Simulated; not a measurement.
## BH$_{2}$F: molecular dynamics (part 1 of 2)

- system: BH$_{2}$F
- method: RKS BHLYP/6-31G*

It belongs to a series of runs on one base structure; here: dynamics from the start. Figures and captions count atoms from 1; the log counts them from 0 in places.

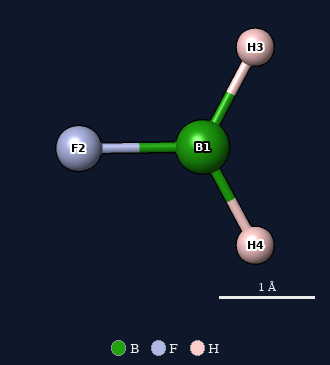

Figure 1. The input geometry (ball-and-stick view, seen on its broad side; atoms are numbered from 1 in the order of the input). Bond lengths as drawn: B–F 1.31 Å and B–H 1.19 Å.

**Input file**
```yaml
crystal:
  periodic: [false, false, false]
  atoms:
    - { symbol: B, position_ang: [0.0, 0.0, -0.016479] }
    - { symbol: F, position_ang: [0.0, 0.0, 1.29604] }
    - { symbol: H, position_ang: [1.048431, 0.0, -0.57478] }
    - { symbol: H, position_ang: [-1.048431, 0.0, -0.57478] }
basis:
  gaussian: { orbitals: "6-31G*" }
hamiltonian:
  xc: { name: BHLYP }
md:
  timestep: 0.25
  n_steps: 166
  ensemble: nve
  temperature: 1500.0
  initial_velocities: maxwell_boltzmann
  seed: 278806
```

Run on 1 thread of Intel Xeon (Granite Rapids), 32 GiB of memory available, shared host.

Launch command:
```bash
dft run input.yaml --threads 1 --pin off --max-ram 2048MiB --backend cpu --events-out ev --progress --plain --runs-dir out
```

**Output**
```
Engine: dft, x86_64-unknown-linux-gnu
Functional definition: BHLYP
  parameter a = 0.5
  exchange = (1 - a)*b88_x + a*exact_x
  correlation = lyp_c
366 factors; integrals over basis functions are off by at most 4.7e-4 eV
mean field evaluation 1: about -3424.4844 eV, gradient 2.1e1 eV
mean field evaluation 2: about -3424.4332 eV, gradient 2.3e1 eV
mean field evaluation 4: about -3425.1842 eV, gradient 1.6e-1 eV
mean field evaluation 8: about -3425.1832 eV, gradient 8.0e-4 eV
mean field -3425.18319256 eV, -125.8731606539 hartree, gradient 1.0e-5 eV, S^2 0.000000; 0 other end points of the search recorded, 0 dependent functions left out
the calculation of the forces begins
reference -3425.18329015 eV, -125.8731642403 hartree; 8, 8 occupied and 26, 26 virtual orbitals, 366 factors
md step     0: t =     0.00 fs  T =  1500.0 K  F+E_penalty+E_count = -3425.18319256 eV  E_kin = 0.387780 eV  conserved = -3424.79541256 eV  (22 SCF iters)
these checks for a lower state are left out or cut short: starts, cluster_reference, orbital_swaps, neighbouring_geometries, increment
366 factors; integrals over basis functions are off by at most 4.7e-4 eV
mean field evaluation 16: about -3425.1814 eV, gradient 2.4e-2 eV
mean field -3425.18142425 eV, -125.8730956697 hartree, gradient 2.7e-5 eV, S^2 0.000000; 0 other end points of the search recorded, 0 dependent functions left out
the calculation of the forces begins
reference -3425.18152172 eV, -125.8730992519 hartree; 8, 8 occupied and 26, 26 virtual orbitals, 366 factors
md step     1: t =     0.25 fs  T =  1493.2 K  F+E_penalty+E_count = -3425.18142425 eV  E_kin = 0.386016 eV  conserved = -3424.79540873 eV  (22 SCF iters)
[... from here on the SCF iterations and repeated set-up lines of each step are left out, up to the last step ...]
md step     2: t =     0.50 fs  T =  1473.2 K  F+E_penalty+E_count = -3425.17623899 eV  E_kin = 0.380841 eV  conserved = -3424.79539799 eV  (22 SCF iters)
md step     3: t =     0.75 fs  T =  1440.6 K  F+E_penalty+E_count = -3425.16780489 eV  E_kin = 0.372424 eV  conserved = -3424.79538083 eV  (22 SCF iters)
md step     4: t =     1.00 fs  T =  1396.5 K  F+E_penalty+E_count = -3425.15639124 eV  E_kin = 0.361033 eV  conserved = -3424.79535817 eV  (22 SCF iters)
md step     5: t =     1.25 fs  T =  1342.3 K  F+E_penalty+E_count = -3425.14235400 eV  E_kin = 0.347023 eV  conserved = -3424.79533133 eV  (22 SCF iters)
md step     6: t =     1.50 fs  T =  1279.6 K  F+E_penalty+E_count = -3425.12611538 eV  E_kin = 0.330813 eV  conserved = -3424.79530192 eV  (22 SCF iters)
md step     7: t =     1.75 fs  T =  1210.2 K  F+E_penalty+E_count = -3425.10813872 eV  E_kin = 0.312867 eV  conserved = -3424.79527171 eV  (22 SCF iters)
md step     8: t =     2.00 fs  T =  1135.9 K  F+E_penalty+E_count = -3425.08890123 eV  E_kin = 0.293659 eV  conserved = -3424.79524243 eV  (22 SCF iters)
md step     9: t =     2.25 fs  T =  1058.5 K  F+E_penalty+E_count = -3425.06886699 eV  E_kin = 0.273651 eV  conserved = -3424.79521560 eV  (23 SCF iters)
md step    10: t =     2.50 fs  T =   979.7 K  F+E_penalty+E_count = -3425.04846317 eV  E_kin = 0.253271 eV  conserved = -3424.79519237 eV  (23 SCF iters)
md step    11: t =     2.75 fs  T =   900.9 K  F+E_penalty+E_count = -3425.02806189 eV  E_kin = 0.232888 eV  conserved = -3424.79517345 eV  (23 SCF iters)
md step    12: t =     3.00 fs  T =   823.2 K  F+E_penalty+E_count = -3425.00796916 eV  E_kin = 0.212810 eV  conserved = -3424.79515898 eV  (23 SCF iters)
md step    13: t =     3.25 fs  T =   747.6 K  F+E_penalty+E_count = -3424.98842209 eV  E_kin = 0.193273 eV  conserved = -3424.79514861 eV  (22 SCF iters)
md step    14: t =     3.50 fs  T =   674.8 K  F+E_penalty+E_count = -3424.96959345 eV  E_kin = 0.174452 eV  conserved = -3424.79514162 eV  (22 SCF iters)
md step    15: t =     3.75 fs  T =   605.2 K  F+E_penalty+E_count = -3424.95160254 eV  E_kin = 0.156466 eV  conserved = -3424.79513702 eV  (22 SCF iters)
md step    16: t =     4.00 fs  T =   539.2 K  F+E_penalty+E_count = -3424.93453003 eV  E_kin = 0.139396 eV  conserved = -3424.79513372 eV  (22 SCF iters)
md step    17: t =     4.25 fs  T =   477.0 K  F+E_penalty+E_count = -3424.91843445 eV  E_kin = 0.123304 eV  conserved = -3424.79513071 eV  (23 SCF iters)
md step    18: t =     4.50 fs  T =   418.7 K  F+E_penalty+E_count = -3424.90336797 eV  E_kin = 0.108241 eV  conserved = -3424.79512713 eV  (23 SCF iters)
md step    19: t =     4.75 fs  T =   364.6 K  F+E_penalty+E_count = -3424.88938947 eV  E_kin = 0.094267 eV  conserved = -3424.79512243 eV  (21 SCF iters)
md step    20: t =     5.00 fs  T =   315.1 K  F+E_penalty+E_count = -3424.87657369 eV  E_kin = 0.081457 eV  conserved = -3424.79511633 eV  (21 SCF iters)
md step    21: t =     5.25 fs  T =   270.4 K  F+E_penalty+E_count = -3424.86501577 eV  E_kin = 0.069907 eV  conserved = -3424.79510886 eV  (19 SCF iters)
md step    22: t =     5.50 fs  T =   231.0 K  F+E_penalty+E_count = -3424.85483130 eV  E_kin = 0.059731 eV  conserved = -3424.79510029 eV  (20 SCF iters)
md step    23: t =     5.75 fs  T =   197.5 K  F+E_penalty+E_count = -3424.84615240 eV  E_kin = 0.051061 eV  conserved = -3424.79509108 eV  (20 SCF iters)
md step    24: t =     6.00 fs  T =   170.4 K  F+E_penalty+E_count = -3424.83912091 eV  E_kin = 0.044039 eV  conserved = -3424.79508183 eV  (20 SCF iters)
md step    25: t =     6.25 fs  T =   150.1 K  F+E_penalty+E_count = -3424.83387946 eV  E_kin = 0.038806 eV  conserved = -3424.79507316 eV  (20 SCF iters)
md step    26: t =     6.50 fs  T =   137.3 K  F+E_penalty+E_count = -3424.83056185 eV  E_kin = 0.035496 eV  conserved = -3424.79506568 eV  (20 SCF iters)
md step    27: t =     6.75 fs  T =   132.4 K  F+E_penalty+E_count = -3424.82928343 eV  E_kin = 0.034223 eV  conserved = -3424.79505995 eV  (20 SCF iters)
md step    28: t =     7.00 fs  T =   135.7 K  F+E_penalty+E_count = -3424.83013233 eV  E_kin = 0.035076 eV  conserved = -3424.79505643 eV  (17 SCF iters)
md step    29: t =     7.25 fs  T =   147.4 K  F+E_penalty+E_count = -3424.83316212 eV  E_kin = 0.038107 eV  conserved = -3424.79505547 eV  (17 SCF iters)
md step    30: t =     7.50 fs  T =   167.6 K  F+E_penalty+E_count = -3424.83838620 eV  E_kin = 0.043329 eV  conserved = -3424.79505726 eV  (20 SCF iters)
md step    31: t =     7.75 fs  T =   196.2 K  F+E_penalty+E_count = -3424.84577409 eV  E_kin = 0.050712 eV  conserved = -3424.79506189 eV  (20 SCF iters)
md step    32: t =     8.00 fs  T =   232.8 K  F+E_penalty+E_count = -3424.85524953 eV  E_kin = 0.060180 eV  conserved = -3424.79506937 eV  (20 SCF iters)
md step    33: t =     8.25 fs  T =   277.0 K  F+E_penalty+E_count = -3424.86669048 eV  E_kin = 0.071611 eV  conserved = -3424.79507957 eV  (20 SCF iters)
md step    34: t =     8.50 fs  T =   328.2 K  F+E_penalty+E_count = -3424.87993064 eV  E_kin = 0.084838 eV  conserved = -3424.79509231 eV  (20 SCF iters)
md step    35: t =     8.75 fs  T =   385.5 K  F+E_penalty+E_count = -3424.89476248 eV  E_kin = 0.099655 eV  conserved = -3424.79510730 eV  (20 SCF iters)
md step    36: t =     9.00 fs  T =   448.0 K  F+E_penalty+E_count = -3424.91094152 eV  E_kin = 0.115817 eV  conserved = -3424.79512420 eV  (23 SCF iters)
md step    37: t =     9.25 fs  T =   514.7 K  F+E_penalty+E_count = -3424.92819170 eV  E_kin = 0.133049 eV  conserved = -3424.79514263 eV  (23 SCF iters)
md step    38: t =     9.50 fs  T =   584.3 K  F+E_penalty+E_count = -3424.94621163 eV  E_kin = 0.151050 eV  conserved = -3424.79516212 eV  (23 SCF iters)
md step    39: t =     9.75 fs  T =   655.7 K  F+E_penalty+E_count = -3424.96468187 eV  E_kin = 0.169500 eV  conserved = -3424.79518220 eV  (23 SCF iters)
md step    40: t =    10.00 fs  T =   727.5 K  F+E_penalty+E_count = -3424.98327271 eV  E_kin = 0.188070 eV  conserved = -3424.79520232 eV  (21 SCF iters)
md step    41: t =    10.25 fs  T =   798.5 K  F+E_penalty+E_count = -3425.00165272 eV  E_kin = 0.206431 eV  conserved = -3424.79522196 eV  (23 SCF iters)
md step    42: t =    10.50 fs  T =   867.5 K  F+E_penalty+E_count = -3425.01949758 eV  E_kin = 0.224257 eV  conserved = -3424.79524053 eV  (23 SCF iters)
md step    43: t =    10.75 fs  T =   933.2 K  F+E_penalty+E_count = -3425.03649930 eV  E_kin = 0.241242 eV  conserved = -3424.79525748 eV  (23 SCF iters)
md step    44: t =    11.00 fs  T =   994.5 K  F+E_penalty+E_count = -3425.05237529 eV  E_kin = 0.257103 eV  conserved = -3424.79527225 eV  (22 SCF iters)
md step    45: t =    11.25 fs  T =  1050.6 K  F+E_penalty+E_count = -3425.06687705 eV  E_kin = 0.271593 eV  conserved = -3424.79528437 eV  (22 SCF iters)
md step    46: t =    11.50 fs  T =  1100.5 K  F+E_penalty+E_count = -3425.07979793 eV  E_kin = 0.284505 eV  conserved = -3424.79529342 eV  (22 SCF iters)
md step    47: t =    11.75 fs  T =  1143.7 K  F+E_penalty+E_count = -3425.09097960 eV  E_kin = 0.295680 eV  conserved = -3424.79529913 eV  (22 SCF iters)
md step    48: t =    12.00 fs  T =  1179.9 K  F+E_penalty+E_count = -3425.10031654 eV  E_kin = 0.305015 eV  conserved = -3424.79530140 eV  (22 SCF iters)
md step    49: t =    12.25 fs  T =  1208.6 K  F+E_penalty+E_count = -3425.10775797 eV  E_kin = 0.312458 eV  conserved = -3424.79530019 eV  (22 SCF iters)
md step    50: t =    12.50 fs  T =  1230.1 K  F+E_penalty+E_count = -3425.11330739 eV  E_kin = 0.318012 eV  conserved = -3424.79529584 eV  (22 SCF iters)
md step    51: t =    12.75 fs  T =  1244.5 K  F+E_penalty+E_count = -3425.11701833 eV  E_kin = 0.321730 eV  conserved = -3424.79528878 eV  (22 SCF iters)
md step    52: t =    13.00 fs  T =  1252.2 K  F+E_penalty+E_count = -3425.11898769 eV  E_kin = 0.323708 eV  conserved = -3424.79527963 eV  (22 SCF iters)
md step    53: t =    13.25 fs  T =  1253.6 K  F+E_penalty+E_count = -3425.11934602 eV  E_kin = 0.324077 eV  conserved = -3424.79526915 eV  (22 SCF iters)
md step    54: t =    13.50 fs  T =  1249.4 K  F+E_penalty+E_count = -3425.11824584 eV  E_kin = 0.322988 eV  conserved = -3424.79525817 eV  (22 SCF iters)
md step    55: t =    13.75 fs  T =  1240.1 K  F+E_penalty+E_count = -3425.11584895 eV  E_kin = 0.320601 eV  conserved = -3424.79524753 eV  (22 SCF iters)
md step    56: t =    14.00 fs  T =  1226.5 K  F+E_penalty+E_count = -3425.11231365 eV  E_kin = 0.317076 eV  conserved = -3424.79523796 eV  (22 SCF iters)
md step    57: t =    14.25 fs  T =  1209.0 K  F+E_penalty+E_count = -3425.10778352 eV  E_kin = 0.312553 eV  conserved = -3424.79523005 eV  (22 SCF iters)
md step    58: t =    14.50 fs  T =  1188.1 K  F+E_penalty+E_count = -3425.10237839 eV  E_kin = 0.307154 eV  conserved = -3424.79522413 eV  (22 SCF iters)
md step    59: t =    14.75 fs  T =  1164.2 K  F+E_penalty+E_count = -3425.09618899 eV  E_kin = 0.300969 eV  conserved = -3424.79522032 eV  (21 SCF iters)
md step    60: t =    15.00 fs  T =  1137.5 K  F+E_penalty+E_count = -3425.08927520 eV  E_kin = 0.294057 eV  conserved = -3424.79521845 eV  (22 SCF iters)
md step    61: t =    15.25 fs  T =  1108.0 K  F+E_penalty+E_count = -3425.08166838 eV  E_kin = 0.286450 eV  conserved = -3424.79521814 eV  (22 SCF iters)
md step    62: t =    15.50 fs  T =  1076.0 K  F+E_penalty+E_count = -3425.07337715 eV  E_kin = 0.278158 eV  conserved = -3424.79521883 eV  (22 SCF iters)
md step    63: t =    15.75 fs  T =  1041.2 K  F+E_penalty+E_count = -3425.06439582 eV  E_kin = 0.269176 eV  conserved = -3424.79521986 eV  (22 SCF iters)
md step    64: t =    16.00 fs  T =  1003.8 K  F+E_penalty+E_count = -3425.05471454 eV  E_kin = 0.259494 eV  conserved = -3424.79522052 eV  (22 SCF iters)
md step    65: t =    16.25 fs  T =   963.6 K  F+E_penalty+E_count = -3425.04432976 eV  E_kin = 0.249110 eV  conserved = -3424.79522017 eV  (22 SCF iters)
md step    66: t =    16.50 fs  T =   920.8 K  F+E_penalty+E_count = -3425.03325415 eV  E_kin = 0.238036 eV  conserved = -3424.79521828 eV  (22 SCF iters)
md step    67: t =    16.75 fs  T =   875.4 K  F+E_penalty+E_count = -3425.02152471 eV  E_kin = 0.226310 eV  conserved = -3424.79521447 eV  (22 SCF iters)
md step    68: t =    17.00 fs  T =   827.8 K  F+E_penalty+E_count = -3425.00920866 eV  E_kin = 0.214000 eV  conserved = -3424.79520852 eV  (22 SCF iters)
md step    69: t =    17.25 fs  T =   778.3 K  F+E_penalty+E_count = -3424.99640662 eV  E_kin = 0.201206 eV  conserved = -3424.79520041 eV  (22 SCF iters)
md step    70: t =    17.50 fs  T =   727.5 K  F+E_penalty+E_count = -3424.98325286 eV  E_kin = 0.188063 eV  conserved = -3424.79519029 eV  (23 SCF iters)
md step    71: t =    17.75 fs  T =   675.9 K  F+E_penalty+E_count = -3424.96991305 eV  E_kin = 0.174735 eV  conserved = -3424.79517845 eV  (23 SCF iters)
md step    72: t =    18.00 fs  T =   624.4 K  F+E_penalty+E_count = -3424.95657965 eV  E_kin = 0.161414 eV  conserved = -3424.79516531 eV  (21 SCF iters)
md step    73: t =    18.25 fs  T =   573.7 K  F+E_penalty+E_count = -3424.94346545 eV  E_kin = 0.148314 eV  conserved = -3424.79515135 eV  (21 SCF iters)
md step    74: t =    18.50 fs  T =   524.8 K  F+E_penalty+E_count = -3424.93079592 eV  E_kin = 0.135659 eV  conserved = -3424.79513710 eV  (21 SCF iters)
md step    75: t =    18.75 fs  T =   478.4 K  F+E_penalty+E_count = -3424.91880074 eV  E_kin = 0.123678 eV  conserved = -3424.79512312 eV  (21 SCF iters)
md step    76: t =    19.00 fs  T =   435.5 K  F+E_penalty+E_count = -3424.90770513 eV  E_kin = 0.112595 eV  conserved = -3424.79510994 eV  (21 SCF iters)
md step    77: t =    19.25 fs  T =   397.0 K  F+E_penalty+E_count = -3424.89772136 eV  E_kin = 0.102623 eV  conserved = -3424.79509803 eV  (21 SCF iters)
md step    78: t =    19.50 fs  T =   363.4 K  F+E_penalty+E_count = -3424.88904090 eV  E_kin = 0.093953 eV  conserved = -3424.79508787 eV  (20 SCF iters)
md step    79: t =    19.75 fs  T =   335.6 K  F+E_penalty+E_count = -3424.88182727 eV  E_kin = 0.086747 eV  conserved = -3424.79507982 eV  (21 SCF iters)
md step    80: t =    20.00 fs  T =   313.8 K  F+E_penalty+E_count = -3424.87621020 eV  E_kin = 0.081136 eV  conserved = -3424.79507417 eV  (20 SCF iters)
md step    81: t =    20.25 fs  T =   298.7 K  F+E_penalty+E_count = -3424.87228091 eV  E_kin = 0.077210 eV  conserved = -3424.79507113 eV  (20 SCF iters)
md step    82: t =    20.50 fs  T =   290.2 K  F+E_penalty+E_count = -3424.87008889 eV  E_kin = 0.075018 eV  conserved = -3424.79507082 eV  (20 SCF iters)
md step    83: t =    20.75 fs  T =   288.4 K  F+E_penalty+E_count = -3424.86964007 eV  E_kin = 0.074567 eV  conserved = -3424.79507324 eV  (20 SCF iters)
md step    84: t =    21.00 fs  T =   293.3 K  F+E_penalty+E_count = -3424.87089668 eV  E_kin = 0.075818 eV  conserved = -3424.79507834 eV  (20 SCF iters)
md step    85: t =    21.25 fs  T =   304.4 K  F+E_penalty+E_count = -3424.87377855 eV  E_kin = 0.078693 eV  conserved = -3424.79508592 eV  (20 SCF iters)
md step    86: t =    21.50 fs  T =   321.3 K  F+E_penalty+E_count = -3424.87816607 eV  E_kin = 0.083070 eV  conserved = -3424.79509573 eV  (20 SCF iters)
md step    87: t =    21.75 fs  T =   343.5 K  F+E_penalty+E_count = -3424.88390468 eV  E_kin = 0.088797 eV  conserved = -3424.79510737 eV  (19 SCF iters)
md step    88: t =    22.00 fs  T =   370.1 K  F+E_penalty+E_count = -3424.89081092 eV  E_kin = 0.095690 eV  conserved = -3424.79512042 eV  (20 SCF iters)
md step    89: t =    22.25 fs  T =   400.5 K  F+E_penalty+E_count = -3424.89867957 eV  E_kin = 0.103545 eV  conserved = -3424.79513436 eV  (20 SCF iters)
md step    90: t =    22.50 fs  T =   433.8 K  F+E_penalty+E_count = -3424.90729221 eV  E_kin = 0.112144 eV  conserved = -3424.79514860 eV  (20 SCF iters)
md step    91: t =    22.75 fs  T =   469.1 K  F+E_penalty+E_count = -3424.91642639 eV  E_kin = 0.121264 eV  conserved = -3424.79516253 eV  (20 SCF iters)
md step    92: t =    23.00 fs  T =   505.5 K  F+E_penalty+E_count = -3424.92586533 eV  E_kin = 0.130690 eV  conserved = -3424.79517554 eV  (20 SCF iters)
md step    93: t =    23.25 fs  T =   542.4 K  F+E_penalty+E_count = -3424.93540748 eV  E_kin = 0.140220 eV  conserved = -3424.79518707 eV  (20 SCF iters)
md step    94: t =    23.50 fs  T =   579.0 K  F+E_penalty+E_count = -3424.94487551 eV  E_kin = 0.149679 eV  conserved = -3424.79519662 eV  (23 SCF iters)
md step    95: t =    23.75 fs  T =   614.7 K  F+E_penalty+E_count = -3424.95412384 eV  E_kin = 0.158920 eV  conserved = -3424.79520382 eV  (23 SCF iters)
md step    96: t =    24.00 fs  T =   649.2 K  F+E_penalty+E_count = -3424.96304441 eV  E_kin = 0.167836 eV  conserved = -3424.79520846 eV  (23 SCF iters)
md step    97: t =    24.25 fs  T =   682.2 K  F+E_penalty+E_count = -3424.97156969 eV  E_kin = 0.176359 eV  conserved = -3424.79521052 eV  (23 SCF iters)
md step    98: t =    24.50 fs  T =   713.5 K  F+E_penalty+E_count = -3424.97967278 eV  E_kin = 0.184463 eV  conserved = -3424.79521019 eV  (23 SCF iters)
md step    99: t =    24.75 fs  T =   743.3 K  F+E_penalty+E_count = -3424.98736419 eV  E_kin = 0.192156 eV  conserved = -3424.79520788 eV  (23 SCF iters)
md step   100: t =    25.00 fs  T =   771.6 K  F+E_penalty+E_count = -3424.99468537 eV  E_kin = 0.199481 eV  conserved = -3424.79520416 eV  (21 SCF iters)
md step   101: t =    25.25 fs  T =   798.8 K  F+E_penalty+E_count = -3425.00169938 eV  E_kin = 0.206500 eV  conserved = -3424.79519978 eV  (22 SCF iters)
md step   102: t =    25.50 fs  T =   825.0 K  F+E_penalty+E_count = -3425.00847950 eV  E_kin = 0.213284 eV  conserved = -3424.79519553 eV  (22 SCF iters)
md step   103: t =    25.75 fs  T =   850.6 K  F+E_penalty+E_count = -3425.01509679 eV  E_kin = 0.219905 eV  conserved = -3424.79519220 eV  (22 SCF iters)
md step   104: t =    26.00 fs  T =   875.8 K  F+E_penalty+E_count = -3425.02160784 eV  E_kin = 0.226417 eV  conserved = -3424.79519049 eV  (22 SCF iters)
md step   105: t =    26.25 fs  T =   900.7 K  F+E_penalty+E_count = -3425.02804411 eV  E_kin = 0.232853 eV  conserved = -3424.79519091 eV  (22 SCF iters)
md step   106: t =    26.50 fs  T =   925.3 K  F+E_penalty+E_count = -3425.03440405 eV  E_kin = 0.239210 eV  conserved = -3424.79519373 eV  (22 SCF iters)
md step   107: t =    26.75 fs  T =   949.4 K  F+E_penalty+E_count = -3425.04064890 eV  E_kin = 0.245450 eV  conserved = -3424.79519897 eV  (22 SCF iters)
md step   108: t =    27.00 fs  T =   972.8 K  F+E_penalty+E_count = -3425.04670269 eV  E_kin = 0.251496 eV  conserved = -3424.79520635 eV  (22 SCF iters)
md step   109: t =    27.25 fs  T =   995.1 K  F+E_penalty+E_count = -3425.05245652 eV  E_kin = 0.257241 eV  conserved = -3424.79521537 eV  (22 SCF iters)
md step   110: t =    27.50 fs  T =  1015.6 K  F+E_penalty+E_count = -3425.05777649 eV  E_kin = 0.262551 eV  conserved = -3424.79522532 eV  (22 SCF iters)
md step   111: t =    27.75 fs  T =  1033.9 K  F+E_penalty+E_count = -3425.06251462 eV  E_kin = 0.267279 eV  conserved = -3424.79523542 eV  (22 SCF iters)
md step   112: t =    28.00 fs  T =  1049.3 K  F+E_penalty+E_count = -3425.06652113 eV  E_kin = 0.271276 eV  conserved = -3424.79524484 eV  (22 SCF iters)
md step   113: t =    28.25 fs  T =  1061.4 K  F+E_penalty+E_count = -3425.06965727 eV  E_kin = 0.274404 eV  conserved = -3424.79525283 eV  (22 SCF iters)
md step   114: t =    28.50 fs  T =  1069.7 K  F+E_penalty+E_count = -3425.07180707 eV  E_kin = 0.276548 eV  conserved = -3424.79525876 eV  (22 SCF iters)
md step   115: t =    28.75 fs  T =  1073.9 K  F+E_penalty+E_count = -3425.07288707 eV  E_kin = 0.277625 eV  conserved = -3424.79526220 eV  (22 SCF iters)
md step   116: t =    29.00 fs  T =  1073.8 K  F+E_penalty+E_count = -3425.07285312 eV  E_kin = 0.277590 eV  conserved = -3424.79526291 eV  (22 SCF iters)
md step   117: t =    29.25 fs  T =  1069.3 K  F+E_penalty+E_count = -3425.07170402 eV  E_kin = 0.276443 eV  conserved = -3424.79526089 eV  (22 SCF iters)
md step   118: t =    29.50 fs  T =  1060.8 K  F+E_penalty+E_count = -3425.06948167 eV  E_kin = 0.274225 eV  conserved = -3424.79525632 eV  (22 SCF iters)
md step   119: t =    29.75 fs  T =  1048.3 K  F+E_penalty+E_count = -3425.06626816 eV  E_kin = 0.271019 eV  conserved = -3424.79524956 eV  (23 SCF iters)
md step   120: t =    30.00 fs  T =  1032.6 K  F+E_penalty+E_count = -3425.06218010 eV  E_kin = 0.266939 eV  conserved = -3424.79524109 eV  (21 SCF iters)
md step   121: t =    30.25 fs  T =  1014.0 K  F+E_penalty+E_count = -3425.05736096 eV  E_kin = 0.262129 eV  conserved = -3424.79523149 eV  (23 SCF iters)
md step   122: t =    30.50 fs  T =   993.2 K  F+E_penalty+E_count = -3425.05197208 eV  E_kin = 0.256751 eV  conserved = -3424.79522135 eV  (23 SCF iters)
md step   123: t =    30.75 fs  T =   970.8 K  F+E_penalty+E_count = -3425.04618311 eV  E_kin = 0.250972 eV  conserved = -3424.79521126 eV  (23 SCF iters)
md step   124: t =    31.00 fs  T =   947.6 K  F+E_penalty+E_count = -3425.04016251 eV  E_kin = 0.244961 eV  conserved = -3424.79520177 eV  (23 SCF iters)
```

Timing: the BHLYP/6-31G* dynamics run behind this (4 atoms in its input) took 41 s of wall time on one thread of Intel Xeon 6975P-C (Granite Rapids). The machine was shared with other jobs. The program was a development build.
